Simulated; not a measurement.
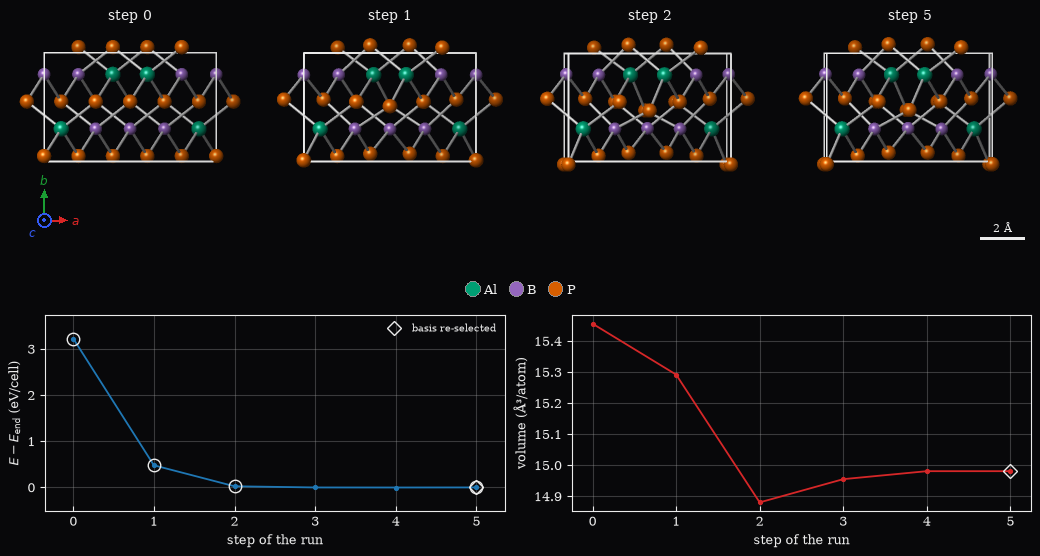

Frames of a relaxation of crystalline Al2B3P5 (a generated structure, set up in C2) (coarse preliminary run), marked on the history of the run. A ball-and-stick model of the conventional cell (2 times the calculation's cell), seen along the c axis. Lengths and directions refer to the drawn axes.

Method: DFT PBE, scalar-relativistic, plane waves, PAW. Set-up: plane-wave cutoff 420 eV; k-point mesh 4 × 4 × 4; occupations gaussian; smearing width 0.1 eV; no spin polarisation; cell and atoms relaxed; force threshold 0.04 eV/Å; at most 70 steps.

> What happens along the run?

The largest move relative to the cell is that of a P atom, 0.37 Å along −b. Largest moves by element: P 0.37 Å, B 0.10 Å, Al 0.05 Å. Cell: a 11.140 → 10.817 Å (−2.9 %), b 4.982 → 4.959 Å (−0.5 %), c 7.877 → 7.856 Å (−0.3 %), β 135.0° → 134.7°. Volume −3.1 %. Near-neighbour distances that change, for instance: Al–P 2.157 → 2.355 Å, Al–P 2.157 → 2.335 Å, B–P 2.157 → 2.000 Å, B–P 2.157 → 2.032 Å. Among the angles between lasting bonds that change: B–P–B 109.5° → 129.3°, Al–P–Al 109.5° → 92.5°, Al–P–Al 109.5° → 98.4°. The space group stays C2 (No. 5). Over 4 accepted moves (5 points after the start) the energy falls by 3.227 eV per cell of the calculation. The largest force component goes from 5 to 0.029 eV/Å. The pressure goes from 4.00 to −0.05 GPa. The SCF was repeated once at an unchanged geometry on a basis and grid sized afresh for the cell, which shifted the energy by 1.6 meV per cell of the calculation at most. Energy changes below include the shifts from bases selected anew. From step 0 to 1: a P atom moves most (0.20 Å), volume −1.1 %, energy −2.747 eV per cell of the calculation. From step 1 to 2: a P atom moves most (0.19 Å), volume −2.7 %, energy −0.455 eV per cell of the calculation. From step 2 to 5: volume +0.7 %, energy −25.0 meV per cell of the calculation.

The PBE cell relaxation behind this (10 atoms in its input) took 2.5 min on one thread of Intel Xeon at 2.5 GHz (Skylake/Cascade Lake), with a peak memory of 0.45 GiB. Launch command: `dft run input.yaml --threads 1 --pin off --max-ram 2560MiB --backend cpu --events-out ev --progress --plain --runs-dir out`. The host was shared with other jobs. The program was a development build.
